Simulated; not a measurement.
# C$_{2}$NZn (charge −1): what the fields show

Input

```
crystal:
  periodic: [false, false, false]
  atoms:
    - {symbol: C, position_ang: [0.532489, -0.570896, -0.208190]}
    - {symbol: C, position_ang: [-0.795650, -0.540034, 0.108029]}
    - {symbol: N, position_ang: [1.652706, -0.711759, -0.605064]}
    - {symbol: Zn, position_ang: [-1.402005, 0.593179, 1.520915]}
basis:
  gaussian:
    orbitals: def2-TZVPD
total_charge: -1
magnetization:
  spin_polarized: false
hamiltonian:
  xc: {name: PBE0}
output: {forces: true, orbitals: {seedname: orbitals}}
```

Launched as:

```sh
dft run input.yaml --threads 1 --pin off --max-ram 2610MiB --events-out events.jsonl --progress --plain --runs-dir runs
```

Geometry: PBE0-D3(BJ)/def2-SVPD.

All numbers below come from isolated molecule in a Gaussian basis; Kohn-Sham density functional theory, functional PBE0.

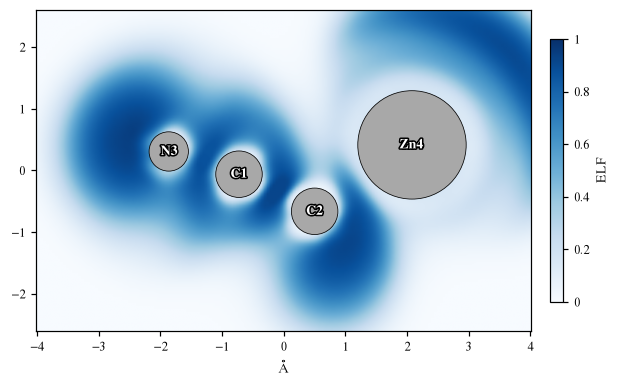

Figure 1. Electron localisation function on the molecular plane. Grey discs cover the atomic cores.

Q: Interpret the plot.

A: Atoms in the plane: C, N and Zn.
C–N (1.20 Å): the ELF peaks at about 0.85 between the atoms (a short, multiple covalent bond).
C–C (1.37 Å): the ELF peaks at about 0.90 between the atoms; localised, covalent bonding.
C–Zn (1.91 Å): the ELF peaks at about 0.70 in the valence shell of C, 0.7 Å from its nucleus, and is about 0.25 at the midpoint.
The ELF also peaks beside C2 and N3, away from the bonds: lone-pair regions.

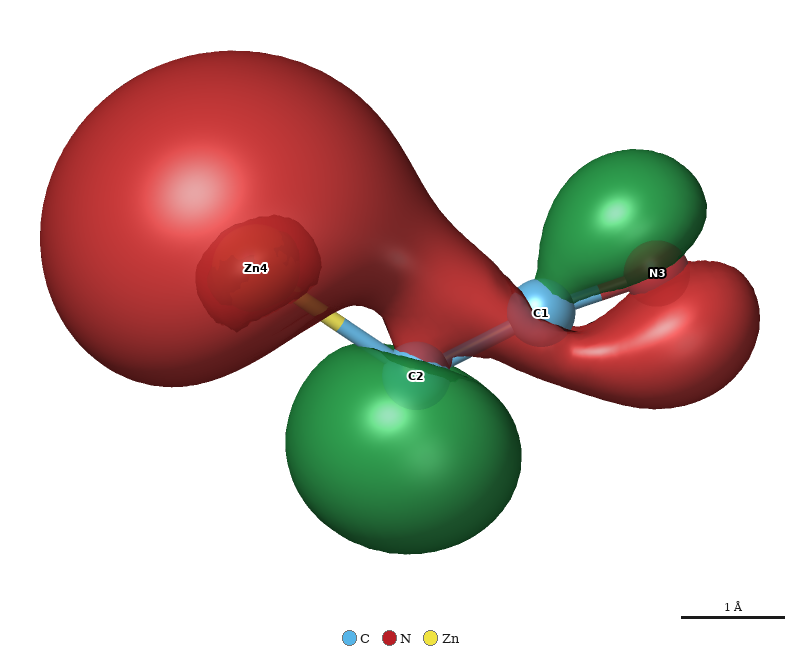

Figure 2. The HOMO−1 at ±0.08 Å⁻³ᐟ² (green and red are the two phases), seen across its widest extent.

Q: Describe this orbital and give its energy.

A: It lies mainly on Zn4 (about 55 %), C2 (about 30 %) and N3 (about 10 %). Its energy is −1.20 eV.

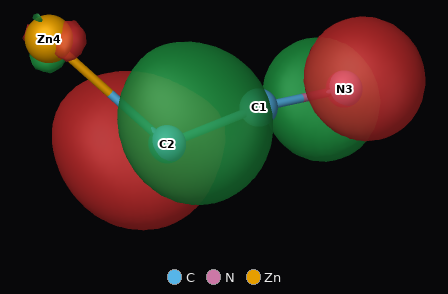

Figure 3. The HOMO at ±0.15 Å⁻³ᐟ² (green and red are the two phases), seen at a tilt.

Q: Where does this orbital lie, and at what energy?

A: By Hirshfeld shares it lies mainly on C2 (about 45 %), N3 (about 25 %), Zn4 (about 15 %) and C1 (about 10 %); it changes sign across the molecular plane (π type); π-bonding across C2–Zn4; π-antibonding (a node) across C1–N3. Its energy is −0.27 eV.

Cost: the run behind this (4 atoms in its input) needed 9.9 s (wall time) on one thread of Arm Neoverse V2. The host was shared, and the program was a development build.
